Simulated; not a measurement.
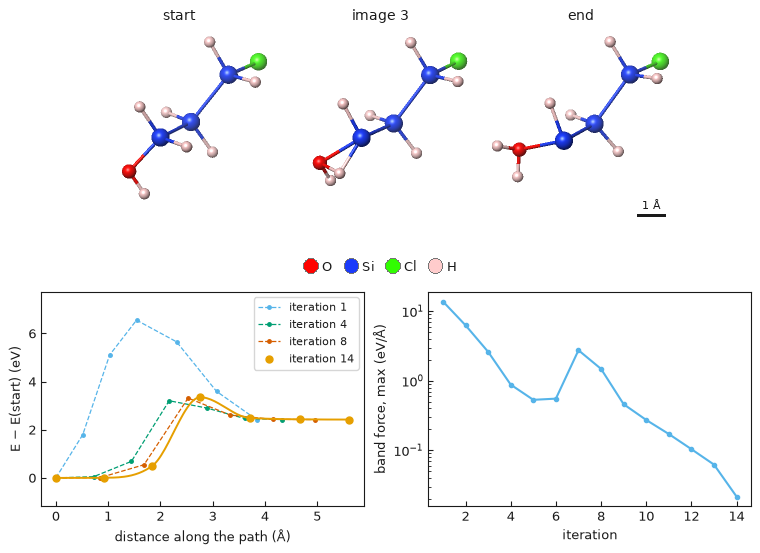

A search for the minimum-energy path of Si3H7OCl by the nudged elastic band. Images are numbered from 0 (start) to 6 (end). The plot follows the band through its iterations. The picture is a ball-and-stick view, seen from a free direction.

Computed with RKS B3LYP-D4/STO-3G. Settings: 5 movable images; climbing image; force threshold 0.05 eV/Å; iteration limit 60; starting path through a guess of the saddle point.

Q: Did the band converge, and can the barrier be trusted?

A: The result is final at these settings. The band converged in 14 iterations. The largest component of the band force went from 14 to 0.022 eV/Å. The climbing image converged on the top of the path. Its vibrational analysis gives one imaginary mode (1250i cm⁻¹), as a transition state must have. The first iteration put the highest image at 6.55 eV. The highest point, image 3, lies 3.35 eV above the start and 0.93 eV above the end; the end is at +2.42 eV relative to the start.

Limits of the set-up: STO-3G is a minimal basis, so the numbers are rough.

Cost: 4.3 min on 1 thread of Intel(R) Xeon(R) Processor @ 2.70GHz, on a shared host, peak memory 0.15 GiB.
